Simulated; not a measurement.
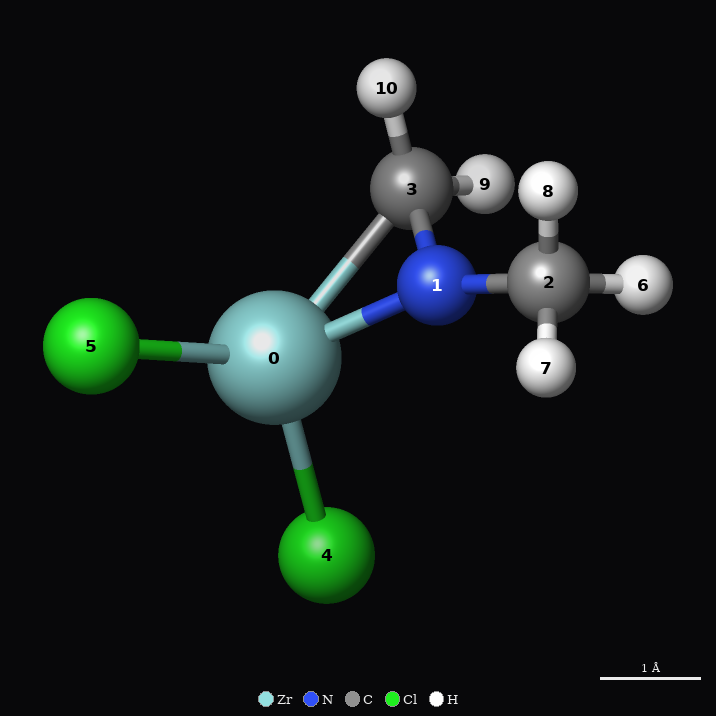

The structure as it stands in the input. Atoms are numbered from 0, in the order of the input.

Input file:

```yaml
crystal:
  periodic: [false, false, false]
  atoms:
    - {symbol: Zr, position_ang: [-0.775000, -0.645789, -0.421251]}
    - {symbol: N, position_ang: [0.639891, -1.805682, -1.107093]}
    - {symbol: C, position_ang: [1.189180, -2.979439, -1.711097]}
    - {symbol: C, position_ang: [1.401261, -0.672247, -0.705309]}
    - {symbol: Cl, position_ang: [-2.092604, 0.179158, -2.249795]}
    - {symbol: Cl, position_ang: [-1.752150, -1.566076, 1.573382]}
    - {symbol: H, position_ang: [1.704317, -2.736165, -2.649664]}
    - {symbol: H, position_ang: [0.401538, -3.703842, -1.932336]}
    - {symbol: H, position_ang: [1.920147, -3.460531, -1.048082]}
    - {symbol: H, position_ang: [1.882675, -0.107673, -1.515988]}
    - {symbol: H, position_ang: [2.096896, -0.837961, 0.129005]}
basis:
  gaussian: {orbitals: def2-TZVP}
hamiltonian: {xc: pbe0, dispersion: d4}
relax: {f_tol: 0.005, max_steps: 200}
```

What the program printed (its end):

```
mean field -29964.85325623 eV, -1101.1880462595 hartree, gradient 1.8e-5 eV, S^2 0.000000; 1 other end points of the search recorded, 0 dependent functions left out
the calculation of the forces begins
reference -29964.85330446 eV, -1101.1880480320 hartree; 35, 35 occupied and 202, 202 virtual orbitals, 1670 factors
Total energy: -29965.11585005 eV, -1101.1976964043 hartree
Atom 0 at    -0.811674    -0.731711    -0.479436 Å, force    -0.000057     0.001919     0.000631 eV/Å
Atom 1 at     0.595373    -1.872806    -1.148673 Å, force     0.000370    -0.000695    -0.000340 eV/Å
Atom 2 at     1.236469    -3.011231    -1.734487 Å, force     0.001113    -0.000873    -0.000268 eV/Å
Atom 3 at     1.321574    -0.696897    -0.700478 Å, force    -0.000294     0.000235     0.000056 eV/Å
Atom 4 at    -2.085534     0.317841    -2.187817 Å, force    -0.000401     0.000182    -0.000616 eV/Å
Atom 5 at    -1.661681    -1.400778     1.635465 Å, force    -0.000198    -0.000390     0.000695 eV/Å
Atom 6 at     1.777934    -2.731356    -2.645922 Å, force    -0.000126    -0.000369    -0.000238 eV/Å
Atom 7 at     0.495657    -3.770039    -1.994784 Å, force     0.000000     0.000045    -0.000203 eV/Å
Atom 8 at     1.957021    -3.457636    -1.038966 Å, force     0.000022     0.000216     0.000132 eV/Å
Atom 9 at     1.803899    -0.119839    -1.496898 Å, force    -0.000286     0.000018     0.000244 eV/Å
Atom 10 at     1.987111    -0.861795     0.153769 Å, force    -0.000142    -0.000288    -0.000093 eV/Å
Dipole moment:     0.366279    -0.134724    -0.101937 e Å
```

The PBE0-D4/def2-TZVP relaxation behind this (11 atoms in its input) took 75 s on one NVIDIA H100 GPU, with 6 threads (processor not recorded). The GPU was shared, and the program was a development build.
